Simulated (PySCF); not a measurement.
Atomic calculation for Kr⁺

Kr⁺, configuration 1s2 2s2 2p6 3s2 3p6 3d10 4s2 4p5, multiplicity 2. Computed at this level: unrestricted revPBE, aug-cc-pVQZ-PP with ECP10, scalar-relativistic core potential (PySCF).

### Input file
```python
from pyscf import gto, scf, dft, mp, cc
mol = gto.M(atom="Kr 0 0 0", charge=1, spin=1, symmetry="D2h",
            basis="aug-cc-pVQZ-PP",
            ecp="aug-cc-pVQZ-PP")
mf = dft.UKS(mol, xc="PBE_R,PBE")
mf.irrep_nelec = {'Ag': (4, 4), 'B1g': (1, 1), 'B2g': (1, 1), 'B3g': (1, 1), 'B1u': (2, 2), 'B2u': (2, 2), 'B3u': (2, 1)}
mf.kernel()
```

The script is an equivalent of what the driver set up; the driver started from orbitals of its own, so the log can be shorter than this script's would be, and it computed the properties (radii, ⟨L²⟩, response) afterwards. It held the occupations shell by shell, which the script's counts by irreducible representation don't always enforce.

### Output (extracts)
```
damping factor = 0
level_shift factor = 0
DIIS = <class 'pyscf.scf.diis.CDIIS'>
diis_start_cycle = 1
diis_space = 10
diis_damp = 0
SCF conv_tol = 1e-09
SCF conv_tol_grad = None
number electrons alpha = 13  beta = 12
XC functionals = PBE_R,PBE
    Y. Zhang and W. Yang.,  Phys. Rev. Lett. 80, 890 (1998)
    J. P. Perdew, K. Burke, and M. Ernzerhof.,  Phys. Rev. Lett. 77, 3865 (1996)
    J. P. Perdew, K. Burke, and M. Ernzerhof.,  Phys. Rev. Lett. 78, 1396 (1997)
cycle= 1 E= -463.123285019497  delta_E= -0.012  |g|= 0.0683  |ddm|= 0.718
cycle= 2 E= -463.123583616267  delta_E= -0.000299  |g|= 0.0458  |ddm|= 0.142
cycle= 3 E= -463.123791874596  delta_E= -0.000208  |g|= 0.00346  |ddm|= 0.0755
cycle= 4 E= -463.123795102031  delta_E= -3.23e-06  |g|= 0.000433  |ddm|= 0.0112
cycle= 5 E= -463.123795174655  delta_E= -7.26e-08  |g|= 5.88e-05  |ddm|= 0.00151
cycle= 6 E= -463.12379517611  delta_E= -1.46e-09  |g|= 6.35e-07  |ddm|= 0.000159
cycle= 7 E= -463.123795176112  delta_E= -1.08e-12  |g|= 3.86e-08  |ddm|= 1.77e-06
converged SCF energy = -463.123795176112  <S^2> = 0.7524729  2S+1 = 2.0024714
```

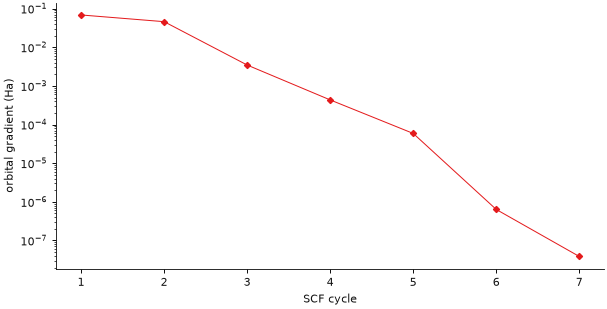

**Figure 1.** Convergence: orbital gradient against the SCF cycle. The residual falls at every step. It goes from 0.068 to 3.9×10⁻⁸ in 7 steps.

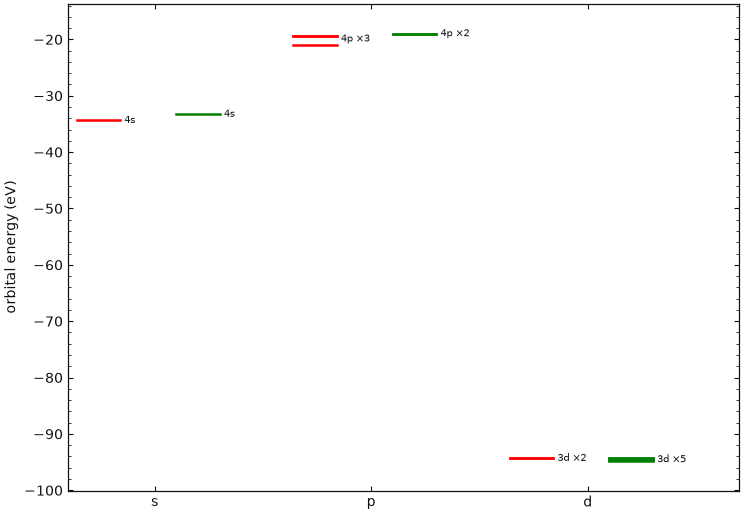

**Figure 2.** Orbital energies of the mean field, from the top down to −94.8 eV, by angular momentum, α spin at the left of each column and β at the right; ×n counts the orbitals under one label. The highest filled orbital is 4p β at −19.0 eV, the lowest empty one p β at −18.6 eV.

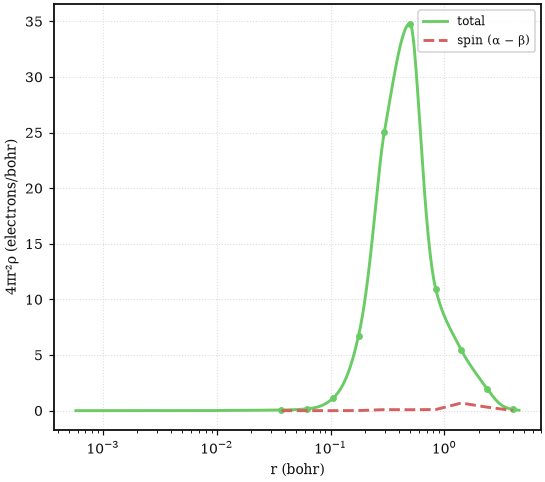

**Figure 3.** Spherically averaged radial density 4πr²ρ of the mean field (valence electrons alone, under a core potential) and its spin part; markers are the stored points, which are sparse, and the line is a monotone interpolation between them. The largest stored value is 34.8 electrons/bohr at r = 0.50 bohr. Root-mean-square radii of the shells: 3s 0.572, 3p 0.588, 3d 0.606, 4s 1.64, 4p 1.97 bohr.

### Results in brief

- outcome: converged
- total energy (valence electrons, under a core potential): −463.123795 hartree
- ⟨S²⟩: 0.752
- ⟨L²⟩: 2.02
- SCF iterations: 7
- hardware: 1 CPU thread, shared host
- CPU time: 1.4 s (integrals apart)
